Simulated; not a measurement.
# Y2SOF2 (built on the sites of a database entry of YSF): a soft mode frozen in, part 2 of 3

Which phase does Y2SOF2 (built on the sites of a database entry of YSF) fall into along its unstable mode, and how much energy does it gain?

DFT PBEsol, scalar-relativistic, plane waves, PAW.

So far. Step 4 (The mode frozen in, largest atomic shift 0.22 Å): The run ends at a pressure of 1.56 GPa, with forces up to 0.14 eV/Å. Step 5 (Energy along the mode, all amplitudes (two of the runs …): The lowest of the steps tried is at 0.22 Å, 3.44 meV/atom below the parent; the bottom of the well need not coincide with a step.

The structure was built from a prototype and need not be the compound's stable phase.

### Step 6. Relaxing from the distorted cell

Starting from the lowest point found, all atoms and the cell are let go, so that strain and other modes of the same symmetry can join in.

input.yaml

```yaml
crystal:
  lattice:
    - [3.4651963628, 0.0, 0.0]
    - [0.0, 3.4651963628, 0.0]
    - [0.0, 0.0, 7.1008233715]
  atoms:
    - { symbol: "Y", position: [0.0, 0.4940221081, 0.2022743338] }
    - { symbol: "Y", position: [0.5, 0.0233298388, 0.7487887792] }
    - { symbol: O, position: [0.0, 0.4365115344, 0.6950974598] }
    - { symbol: S, position: [0.5, -0.0091231643, 0.3631213668] }
    - { symbol: F, position: [0.0, -0.0097599587, 0.9953590302] }
    - { symbol: F, position: [0.5, 0.4974195128, 0.9953590302] }
kpoints:
  mp_grid: { grid: [8, 8, 4] }
hamiltonian:
  xc: pbesol
scf:
  occupations: { method: fixed }
output:
  forces: true
  stress: true
  eigenvalues: true
  write_density: true
  write_potential: true
  elf: true
  volumetric_format: npy
relax:
  adjacent_minimum: "off"
  f_tol: 0.002
  max_steps: 120
  cell: { stress_tol: 0.03 }
```

Started as:

```
dft run input.yaml --threads 8 --pin off --max-ram 14336MiB --backend cpu --events-out ev --progress --plain --runs-dir out
```

Numbers of over 12 decimals in the logs are rounded to 6 here.

The log of the run:

```text
[...]
Crystal: 6 atoms, lattice volume = 85.264 Å³
Basis set: ecut = 420 eV, 1643 PW (Γ), exchange–correlation on 48×48×96 points (8 copies of the dense FFT grid, shifted against one another)
Bands: 30, of which v1, the nominal top of the filled ones, is band 24 counted from 1 (23 counted from 0)
Symmetry: 2 space group operations
[...]
k-points: 90 of 256 (time reversal used)
[...]
SCF iter   1: F=—  HF=-10648.373951 eV  |F-HF|=—  |Δ(HF+E_count)|=         —  Δρ=1.57e-2  dr2=1.70e-1  ethr=1.77e-3  ⟨swp⟩=5.0  Hψ=10470  notcnv=0  defer=335
[...]
SCF iter   8: F=-10648.334875 eV  HF=-10648.334875 eV  |F-HF|=1.19e-8  |Δ(HF+E_count)|=   1.15e-7  Δρ=1.07e-5  dr2=3.60e-8  ethr=2.08e-10  ⟨swp⟩=13.4  Hψ=20601  notcnv=0
SCF 1 converged in 8 iterations: F = -10648.334875 eV  dr2 = 3.60e-8
[...]
relax step   1: F+E_penalty+E_count = -10648.33487508 eV  Δ(F+E_penalty+E_count) = +0.000e0 eV  max|allowed force component| = 1.328e-1 eV/Å  Δτ_max = 0.0000 Å  P = +1.559 GPa  Ω = 85.264 Å³  (8 SCF iters, dr2 threshold 1.00e-7 eV, accepted)
Crystal: 6 atoms, lattice volume = 87.011 Å³
Basis set: ecut = 420 eV, 1695 PW (Γ), exchange–correlation on 48×48×96 points (8 copies of the dense FFT grid, shifted against one another)
[...]
iter 1 solved again at ethr=1.26e-4 eV; its pass at ethr=3.10e-3 eV (dr2=6.05e-2 eV) is discarded
[...]
SCF iter   7: F=-10648.337713 eV  HF=-10648.337713 eV  |F-HF|=1.43e-8  |Δ(HF+E_count)|=   1.98e-6  Δρ=1.74e-5  dr2=2.29e-7  ethr=1.25e-9  ⟨swp⟩=16.3  Hψ=23664  notcnv=0
SCF 2 converged in 7 iterations: F = -10648.337713 eV  dr2 = 2.29e-7
relax step   2: F+E_penalty+E_count = -10648.33771336 eV  Δ(F+E_penalty+E_count) = -2.838e-3 eV  max|allowed force component| = 4.117e-1 eV/Å  Δτ_max = 0.1098 Å  P = -1.196 GPa  Ω = 87.011 Å³  energy of the carried Pulay correction = -4.794e-3 eV  (7 SCF iters, dr2 threshold 6.00e-7 eV, accepted)
Crystal: 6 atoms, lattice volume = 86.430 Å³
Basis set: ecut = 420 eV, 1677 PW (Γ), exchange–correlation on 48×48×96 points (8 copies of the dense FFT grid, shifted against one another)
[...]
SCF iter   7: F=-10648.360696 eV  HF=-10648.360696 eV  |F-HF|=1.80e-8  |Δ(HF+E_count)|=   9.73e-8  Δρ=1.67e-5  dr2=7.13e-8  ethr=1.25e-9  ⟨swp⟩=15.6  Hψ=22561  notcnv=0
SCF 3 converged in 7 iterations: F = -10648.360696 eV  dr2 = 7.13e-8
relax step   3: F+E_penalty+E_count = -10648.36069603 eV  Δ(F+E_penalty+E_count) = -2.298e-2 eV  max|allowed force component| = 2.193e-1 eV/Å  Δτ_max = 0.0436 Å  P = -0.356 GPa  Ω = 86.430 Å³  energy of the carried Pulay correction = -3.211e-3 eV  (7 SCF iters, dr2 threshold 6.00e-7 eV, accepted)
[... from here on, the SCF cycles and remarks between the steps are left out ...]
relax step   4: F+E_penalty+E_count = -10648.37961030 eV  Δ(F+E_penalty+E_count) = -1.891e-2 eV  max|allowed force component| = 1.067e-1 eV/Å  Δτ_max = 0.0559 Å  P = +0.149 GPa  Ω = 86.556 Å³  energy of the carried Pulay correction = -3.555e-3 eV  (7 SCF iters, dr2 threshold 6.00e-7 eV, accepted)
relax step   5: F+E_penalty+E_count = -10648.37774300 eV  Δ(F+E_penalty+E_count) = +1.867e-3 eV  max|allowed force component| = 3.656e-1 eV/Å  Δτ_max = 0.1109 Å  P = +0.647 GPa  Ω = 87.440 Å³  energy of the carried Pulay correction = -5.957e-3 eV  (8 SCF iters, dr2 threshold 6.00e-7 eV, accepted)
relax step   6: F+E_penalty+E_count = -10648.39759275 eV  Δ(F+E_penalty+E_count) = -1.985e-2 eV  max|allowed force component| = 1.362e-1 eV/Å  Δτ_max = 0.0460 Å  P = -0.095 GPa  Ω = 87.049 Å³  energy of the carried Pulay correction = -4.899e-3 eV  (7 SCF iters, dr2 threshold 6.00e-7 eV, accepted)
relax step   7: F+E_penalty+E_count = -10648.43868220 eV  Δ(F+E_penalty+E_count) = -4.109e-2 eV  max|allowed force component| = 4.053e-1 eV/Å  Δτ_max = 0.1406 Å  P = -0.007 GPa  Ω = 86.060 Å³  energy of the carried Pulay correction = -2.196e-3 eV  (8 SCF iters, dr2 threshold 6.00e-7 eV, accepted)
relax step   8: F+E_penalty+E_count = -10648.58805972 eV  Δ(F+E_penalty+E_count) = -1.494e-1 eV  max|allowed force component| = 4.683e-1 eV/Å  Δτ_max = 0.1929 Å  P = +0.699 GPa  Ω = 85.726 Å³  energy of the carried Pulay correction = -1.277e-3 eV  (8 SCF iters, dr2 threshold 6.00e-7 eV, accepted)
relax step   9: F+E_penalty+E_count = -10648.57924248 eV  Δ(F+E_penalty+E_count) = +8.817e-3 eV  max|allowed force component| = 1.560e0 eV/Å  Δτ_max = 0.1953 Å  P = +3.467 GPa  Ω = 85.938 Å³  energy of the carried Pulay correction = -1.863e-3 eV  (8 SCF iters, dr2 threshold 6.00e-7 eV, rejected (line search))
relax step  10: F+E_penalty+E_count = -10648.69673435 eV  Δ(F+E_penalty+E_count) = -1.087e-1 eV  max|allowed force component| = 2.649e-1 eV/Å  Δτ_max = 0.0976 Å  P = -0.558 GPa  Ω = 87.284 Å³  energy of the carried Pulay correction = -5.536e-3 eV  (12 SCF iters, accepted)
relax step  11: F+E_penalty+E_count = -10648.71296251 eV  Δ(F+E_penalty+E_count) = -1.623e-2 eV  max|allowed force component| = 6.576e-1 eV/Å  Δτ_max = 0.0985 Å  P = +1.855 GPa  Ω = 86.903 Å³  energy of the carried Pulay correction = -4.503e-3 eV  (7 SCF iters, dr2 threshold 6.00e-7 eV, accepted)
relax step  12: F+E_penalty+E_count = -10648.74419058 eV  Δ(F+E_penalty+E_count) = -3.123e-2 eV  max|allowed force component| = 6.405e-1 eV/Å  Δτ_max = 0.1500 Å  P = -1.967 GPa  Ω = 88.746 Å³  energy of the carried Pulay correction = -9.462e-3 eV  (8 SCF iters, dr2 threshold 6.00e-7 eV, accepted)
relax step  13: F+E_penalty+E_count = -10648.75645170 eV  Δ(F+E_penalty+E_count) = -1.226e-2 eV  max|allowed force component| = 4.059e-1 eV/Å  Δτ_max = 0.0632 Å  P = -0.627 GPa  Ω = 88.281 Å³  energy of the carried Pulay correction = -8.220e-3 eV  (7 SCF iters, dr2 threshold 6.00e-7 eV, accepted)
relax step  14: F+E_penalty+E_count = -10648.76936085 eV  Δ(F+E_penalty+E_count) = -1.291e-2 eV  max|allowed force component| = 1.658e-1 eV/Å  Δτ_max = 0.0692 Å  P = +0.201 GPa  Ω = 87.807 Å³  energy of the carried Pulay correction = -6.949e-3 eV  (7 SCF iters, dr2 threshold 6.00e-7 eV, accepted)
relax step  15: F+E_penalty+E_count = -10648.77655446 eV  Δ(F+E_penalty+E_count) = -7.194e-3 eV  max|allowed force component| = 4.928e-2 eV/Å  Δτ_max = 0.0564 Å  P = +0.048 GPa  Ω = 87.938 Å³  energy of the carried Pulay correction = -7.299e-3 eV  (7 SCF iters, dr2 threshold 6.00e-7 eV, accepted)
relax step  16: F+E_penalty+E_count = -10648.77711758 eV  Δ(F+E_penalty+E_count) = -5.631e-4 eV  max|allowed force component| = 3.027e-2 eV/Å  Δτ_max = 0.0192 Å  P = -0.138 GPa  Ω = 87.965 Å³  energy of the carried Pulay correction = -7.372e-3 eV  (5 SCF iters, dr2 threshold 4.69e-7 eV, accepted)
relax step  17: F+E_penalty+E_count = -10648.77752623 eV  Δ(F+E_penalty+E_count) = -4.087e-4 eV  max|allowed force component| = 1.728e-3 eV/Å  Δτ_max = 0.0071 Å  P = +0.003 GPa  Ω = 87.911 Å³  energy of the carried Pulay correction = -7.228e-3 eV  (5 SCF iters, dr2 threshold 1.27e-7 eV, accepted)
relax step  18: F+E_penalty+E_count = -10648.94046835 eV  Δ(F+E_penalty+E_count) = -1.629e-1 eV  max|allowed force component| = 5.886e-3 eV/Å  Δτ_max = 0.0000 Å  P = +2.324 GPa  Ω = 87.911 Å³  stress off target by 3.92e0 GPa  SCF on the basis re-selected at this cell (its energy is not comparable with the rows above)  (10 SCF iters)
relax step  19: F+E_penalty+E_count = -10648.97212138 eV  Δ(F+E_penalty+E_count) = -3.165e-2 eV  max|allowed force component| = 5.204e-2 eV/Å  Δτ_max = 0.0550 Å  P = +0.455 GPa  Ω = 89.312 Å³  energy of the carried Pulay correction = -3.792e-3 eV  (7 SCF iters, dr2 threshold 6.00e-7 eV, accepted)
relax step  20: F+E_penalty+E_count = -10648.97353168 eV  Δ(F+E_penalty+E_count) = -1.410e-3 eV  max|allowed force component| = 2.726e-2 eV/Å  Δτ_max = 0.0203 Å  P = -0.062 GPa  Ω = 89.731 Å³  energy of the carried Pulay correction = -4.909e-3 eV  (6 SCF iters, dr2 threshold 6.00e-7 eV, accepted)
relax step  21: F+E_penalty+E_count = -10648.97360487 eV  Δ(F+E_penalty+E_count) = -7.319e-5 eV  max|allowed force component| = 2.854e-2 eV/Å  Δτ_max = 0.0051 Å  P = +0.024 GPa  Ω = 89.715 Å³  energy of the carried Pulay correction = -4.866e-3 eV  (6 SCF iters, dr2 threshold 4.65e-8 eV, accepted)
relax step  22: F+E_penalty+E_count = -10648.97369098 eV  Δ(F+E_penalty+E_count) = -8.611e-5 eV  max|allowed force component| = 6.504e-3 eV/Å  Δτ_max = 0.0023 Å  P = +0.020 GPa  Ω = 89.693 Å³  energy of the carried Pulay correction = -4.809e-3 eV  (5 SCF iters, dr2 threshold 5.09e-8 eV, accepted)
relax step  23: F+E_penalty+E_count = -10648.97365055 eV  Δ(F+E_penalty+E_count) = +4.043e-5 eV  max|allowed force component| = 5.395e-4 eV/Å  Δτ_max = 0.0009 Å  P = +0.001 GPa  Ω = 89.711 Å³  energy of the carried Pulay correction = -4.856e-3 eV  (6 SCF iters, dr2 threshold 2.74e-9 eV, accepted)
relax step  24: F+E_penalty+E_count = -10648.98151620 eV  Δ(F+E_penalty+E_count) = -7.866e-3 eV  max|allowed force component| = 5.934e-4 eV/Å  Δτ_max = 0.0000 Å  P = +0.155 GPa  Ω = 89.711 Å³  stress off target by 2.98e-1 GPa  SCF on the basis re-selected at this cell (its energy is not comparable with the rows above)  (7 SCF iters)
relax step  25: F+E_penalty+E_count = -10648.98149129 eV  Δ(F+E_penalty+E_count) = +2.492e-5 eV  max|allowed force component| = 9.134e-4 eV/Å  Δτ_max = 0.0067 Å  P = +0.012 GPa  Ω = 89.829 Å³  energy of the carried Pulay correction = -3.158e-4 eV  (6 SCF iters, dr2 threshold 2.21e-7 eV, accepted)
relax step  26: F+E_penalty+E_count = -10648.98187112 eV  Δ(F+E_penalty+E_count) = -3.798e-4 eV  max|allowed force component| = 9.430e-4 eV/Å  Δτ_max = 0.0000 Å  P = +0.015 GPa  Ω = 89.829 Å³  stress off target by 3.83e-2 GPa  SCF on the basis re-selected at this cell (its energy is not comparable with the rows above)  (7 SCF iters)
relax step  27: F+E_penalty+E_count = -10648.98184198 eV  Δ(F+E_penalty+E_count) = +2.914e-5 eV  max|allowed force component| = 4.218e-4 eV/Å  Δτ_max = 0.0015 Å  P = +0.001 GPa  Ω = 89.844 Å³  energy of the carried Pulay correction = -3.733e-5 eV  (6 SCF iters, dr2 threshold 3.68e-9 eV, accepted)
[...]
SCF iter   5: F=-10648.981890 eV  HF=-10648.981890 eV  |F-HF|=2.91e-11  |Δ(HF+E_count)|=  7.69e-10  Δρ=1.80e-7  dr2=1.33e-11  ethr=1.00e-12  ⟨swp⟩=11.5  Hψ=16032  notcnv=0
SCF 28 converged in 5 iterations: F = -10648.981890 eV  dr2 = 1.33e-11
relax step  28: F+E_penalty+E_count = -10648.98188972 eV  Δ(F+E_penalty+E_count) = -4.773e-5 eV  max|allowed force component| = 4.269e-4 eV/Å  Δτ_max = 0.0000 Å  P = +0.001 GPa  Ω = 89.844 Å³  stress off target by 4.38e-3 GPa  SCF on the basis re-selected at this cell (its energy is not comparable with the rows above)  (5 SCF iters)
[...]
SCF converged after 5 iterations
Free energy (F): -10648.981890 eV
[...]
Internal energy: -10648.981890 eV  (E = F + TS)
E sigma→0 (E₀):  -10648.981890 eV
Fermi energy:    9.047325 eV
[...]
--- Forces (eV/Å), atoms counted from 1 ---
  atom   1  Y     -0.00000000    -0.00004810     0.00028671
  atom   2  Y      0.00000000     0.00009064    -0.00016498
  atom   3  O     -0.00000000    -0.00008946    -0.00023428
  atom   4  S     -0.00000000    -0.00006604     0.00002700
  atom   5  F     -0.00000000     0.00015658    -0.00034194
  atom   6  F      0.00000000    -0.00004509     0.00042680
  max |Σ_I F_I| component: 1.47e-6 eV/Å
--- Stress (GPa, compression-positive) ---
        0.004314       0.000000       0.000000
        0.000000      -0.002512       0.003527
        0.000000       0.003527       0.002267
  P = ⅓ Tr σ = 0.0014 GPa (0.014 kbar)
--- Band table (eV; the first three rows and the last of 90) ---
  k-point 0: bands = [... 20 lower, 6.9166, 7.9567, 9.0316, 9.0473, 11.2212, 12.6670, 13.2031, 14.1046, ... 2 higher]
  k-point 1: bands = [... 20 lower, 6.8683, 7.5637, 9.0128, 9.0205, 11.1129, 12.8524, 13.1454, 14.1957, ... 2 higher]
  k-point 2: bands = [... 20 lower, 6.8198, 7.1365, 8.9792, 9.0089, 10.9629, 13.0944, 13.1641, 14.0624, ... 2 higher]
  k-point 89: bands = [... 20 lower, 7.2878, 7.5128, 7.6614, 8.6319, 13.7874, 13.8613, 14.1854, 14.4865, ... 2 higher]
--- Relaxed structure (24 steps of the walk, 23 accepted, 4 SCFs on fresh bases) ---
  F+E_penalty+E_count = -10648.98188972 eV   max|allowed force component| = 4.269e-4 eV/Å   (the final SCF, on the basis selected at the relaxed cell)
  cell:  # Å, volume = 89.8436 Å³
    - [3.877728, 0.0, 0.0]
    - [0.0, 3.747493, 0.510426]
    - [0.0, 1.045957, 6.325031]
  atoms:
    - { symbol: Y, position: [0.0, 0.443002, 0.258148] }
    - { symbol: Y, position: [0.5, 0.196007, 0.752002] }
    - { symbol: O, position: [0.0, 0.269238, 0.605848] }
    - { symbol: S, position: [0.5, -0.125291, 0.394757] }
    - { symbol: F, position: [0.0, 0.059264, 1.025504] }
    - { symbol: F, position: [0.5, 0.590179, 0.963742] }
```

Elapsed: 94 s, on 8 threads of Arm Neoverse V2, shared host; peak memory 0.61 GiB.

Step by step (22 of 28):

| step | energy less that of the first step (eV) | largest force component (eV/Å) | pressure (GPa) | volume (Å³) |
| --- | --- | --- | --- | --- |
| 1 | 0.0000 | 0.1328 | 1.56 | 85.26 |
| 2 | -0.0028 | 0.4117 | -1.20 | 87.01 |
| 4 | -0.0447 | 0.1067 | 0.15 | 86.56 |
| 5 | -0.0429 | 0.3656 | 0.65 | 87.44 |
| 6 | -0.0627 | 0.1362 | -0.09 | 87.05 |
| 7 | -0.1038 | 0.4053 | -0.01 | 86.06 |
| 9 | -0.2444 | 1.5596 | 3.47 | 85.94 |
| 10 | -0.3619 | 0.2649 | -0.56 | 87.28 |
| 11 | -0.3781 | 0.6576 | 1.86 | 86.90 |
| 13 | -0.4216 | 0.4059 | -0.63 | 88.28 |
| 14 | -0.4345 | 0.1658 | 0.20 | 87.81 |
| 15 | -0.4417 | 0.0493 | 0.05 | 87.94 |
| 16 | -0.4422 | 0.0303 | -0.14 | 87.96 |
| 18* | -0.6056 | 0.0059 | 2.32 | 87.91 |
| 19 | -0.6372 | 0.0520 | 0.46 | 89.31 |
| 20 | -0.6387 | 0.0273 | -0.06 | 89.73 |
| 22 | -0.6388 | 0.0065 | 0.02 | 89.69 |
| 23 | -0.6388 | 0.0005 | 0.00 | 89.71 |
| 24* | -0.6466 | 0.0006 | 0.16 | 89.71 |
| 25 | -0.6466 | 0.0009 | 0.01 | 89.83 |
| 27 | -0.6470 | 0.0004 | 0.00 | 89.84 |
| 28* | -0.6470 | 0.0004 | 0.00 | 89.84 |

Relaxation steps marked * repeat the geometry before them on a plane-wave basis chosen anew for their cell, so energy and pressure can jump there. Other such steps can lie between the rows shown. Relaxation step 9 was tried and not accepted.

Forces are held to the 2 operations that the run works with; a distortion that breaks them can't arise in this run.

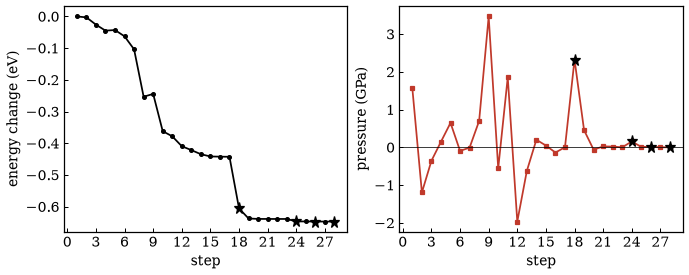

Energy and pressure along the relaxation. Stars mark steps on a basis chosen anew.

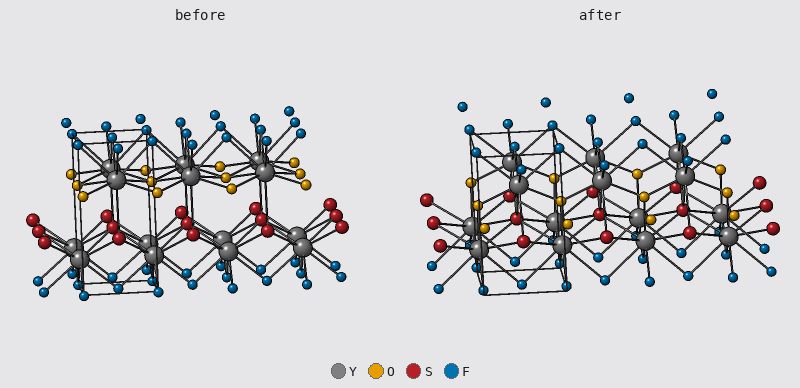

Before and after, at one scale. Bonds to atoms that aren't drawn are left out.

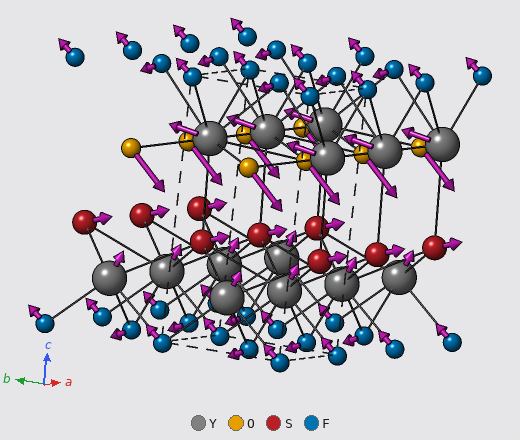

Displacements in the relaxation, exaggerated, measured against the changing cell; the longest in the cell stands for 0.97 Å. Bonds to atoms that aren't drawn are left out. 3×2×1 cells are drawn. Some periodic images of atoms are drawn too.

| cell as run | before | after | change |
| --- | --- | --- | --- |
| a (Å) | 3.465 | 3.878 | +11.9 % |
| b (Å) | 3.465 | 3.782 | +9.1 % |
| c (Å) | 7.101 | 6.411 | -9.7 % |
| α (°) | 90.00 | 72.85 | -19.1 % |
| volume (Å³/atom) | 14.21 | 14.97 | +5.4 % |

The atoms that moved most (Å, as changes of fractional coordinates times the final cell):

| atom | dx | dy | dz | length |
| --- | --- | --- | --- | --- |
| O3 | 0.000 | -0.720 | -0.650 | 0.970 |
| Y2 | 0.000 | 0.650 | 0.108 | 0.659 |
| S4 | 0.000 | -0.402 | 0.141 | 0.426 |
| F5 | 0.000 | 0.290 | 0.226 | 0.368 |
| Y1 | 0.000 | -0.133 | 0.327 | 0.353 |
| F6 | 0.000 | 0.315 | -0.153 | 0.350 |

Final coordinates:

```
Y O S F
1.0
     3.87773    0.00000    0.00000
     0.00000    3.74749    0.51043
     0.00000    1.04596    6.32503
Y O S F
2 1 1 2
Direct
  0.00000 0.44300 0.25815
  0.50000 0.19601 0.75200
  0.00000 0.26924 0.60585
  0.50000 0.87471 0.39476
  0.00000 0.05926 0.02550
  0.50000 0.59018 0.96374
```

Numbers from this step:

```yaml
pressure: 0.001356 GPa
gap_on_the_k_mesh: 1.916 eV
volume_per_atom: 14.97 Å³
```

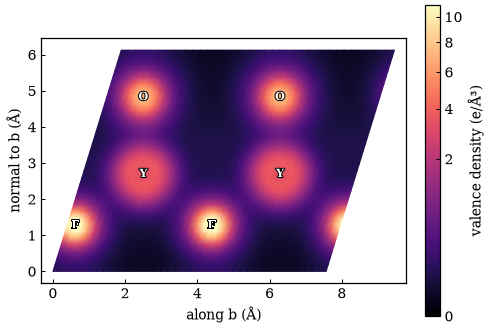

Valence density in the bc plane at fractional x = 0.000, with atoms of Y and O and F within 0.2 Å of it. It is the smooth field of the valence electrons, not physical close to the nuclei. The map starts off the cell's origin, so that atoms lie inside it. The colour scale is stretched toward low values.

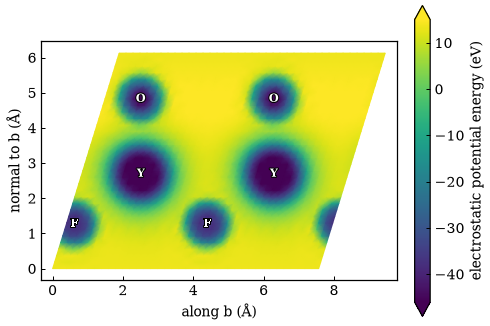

Electrostatic potential energy in the bc plane at fractional x = 0.000, with atoms of Y and O and F within 0.2 Å of it. With pseudopotentials it is smooth inside the atoms' cores, unlike the true potential. The map starts off the cell's origin, so that atoms lie inside it.

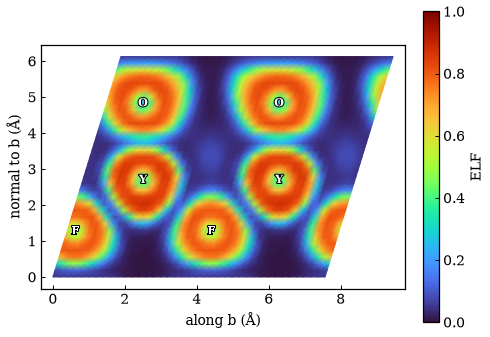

ELF in the bc plane at fractional x = 0.000, with atoms of Y and O and F within 0.2 Å of it. It is the smooth field of the valence electrons, not physical close to the nuclei. The map starts off the cell's origin, so that atoms lie inside it.

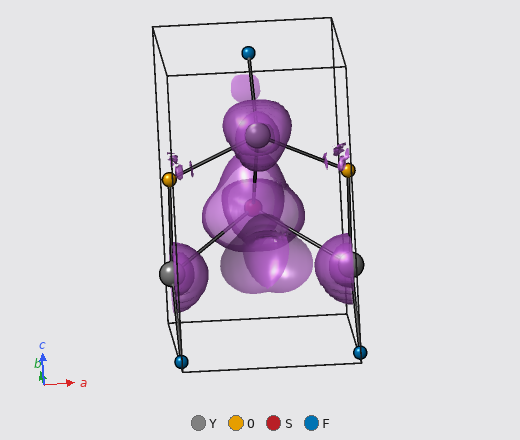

Surface of ELF = 0.83.

The distorted start has space group Pm; the relaxation ends in Amm2.

### Step 7. The new phase in its own primitive cell

The relaxed structure is symmetrised, reduced to its primitive cell and relaxed tightly, as its phonons need.

input.yaml

```yaml
crystal:
  lattice:
    - [3.8777275037, 0.0, 0.0]
    - [0.0, 1.891047466, 6.1260041326]
    - [0.0, -1.891047466, 6.1260041326]
  atoms:
    - { symbol: "Y", position: [0.0, 0.7012363184, 0.7012363184] }
    - { symbol: "Y", position: [0.5, 0.9481632278, 0.9481632278] }
    - { symbol: O, position: [0.0, 0.8750862021, 0.8750862021] }
    - { symbol: S, position: [0.5, 0.2695405677, 0.2695405677] }
    - { symbol: F, position: [0.0, 0.084914062, 0.084914062] }
    - { symbol: F, position: [0.5, 0.5540331447, 0.5540331447] }
kpoints:
  mp_grid: { grid: [6, 6, 6] }
hamiltonian:
  xc: pbesol
scf:
  occupations: { method: fixed }
output:
  forces: true
  stress: true
  eigenvalues: true
relax:
  adjacent_minimum: "off"
  f_tol: 0.001
  max_steps: 60
  cell: { stress_tol: 0.01 }
```

The log of the run:

```text
[...]
Crystal: 6 atoms, lattice volume = 89.844 Å³
Basis set: ecut = 420 eV, 1751 PW (Γ), exchange–correlation on 54×90×90 points (8 copies of the dense FFT grid, shifted against one another)
Bands: 30, of which v1, the nominal top of the filled ones, is band 24 counted from 1 (23 counted from 0)
Symmetry: 4 space group operations
[...]
k-points: 52 of 216 (time reversal used)
[...]
cell:  # Å, volume = 89.8481 Å³
    - [3.877882, 0, 0]
    - [0, 1.891171, 6.125665]
    - [0, -1.891171, 6.125665]
  atoms:
    - { symbol: Y, position: [0, 0.701230, 0.701230] }
    - { symbol: Y, position: [0.500000, 0.948160, 0.948160] }
    - { symbol: O, position: [0, 0.875089, 0.875089] }
    - { symbol: S, position: [0.500000, 0.269542, 0.269542] }
    - { symbol: F, position: [0, 0.084914, 0.084914] }
    - { symbol: F, position: [0.500000, 0.554039, 0.554039] }
[key lines of the parts left out:]
SCF converged after 6 iterations
Free energy (F): -10648.981357 eV
Fermi energy:    9.047265 eV
P = ⅓ Tr σ = -0.0023 GPa (-0.023 kbar)
```

Wall time 6.6 s (8 threads); peak memory 0.53 GiB; 48 s of CPU time.

Little changed from the start: no atom moved by 0.005 Å and no cell edge by 0.1 %.

This step gave:

| Quantity | Value |
| --- | --- |
| pressure | -0.002309 GPa |
| gap on the k-mesh | 1.915 eV |
| direct gap on mesh | 1.954 eV |

The largest force component left is 0.71 meV/Å and the pressure is -0.002 GPa, within the tolerances set. The cell now holds 14.97 Å³/atom.

[end of part 2 of 3]

[Logs are printed without paths, hosts, clocks, repeated set-up lines and the standing remarks that a program may print on its own settings, such as how far it seeks lower states.]

[Hosts, paths, dates, database ids (printed as entryN), source tags and the programs' standing remarks are cut or masked in the printed files.]
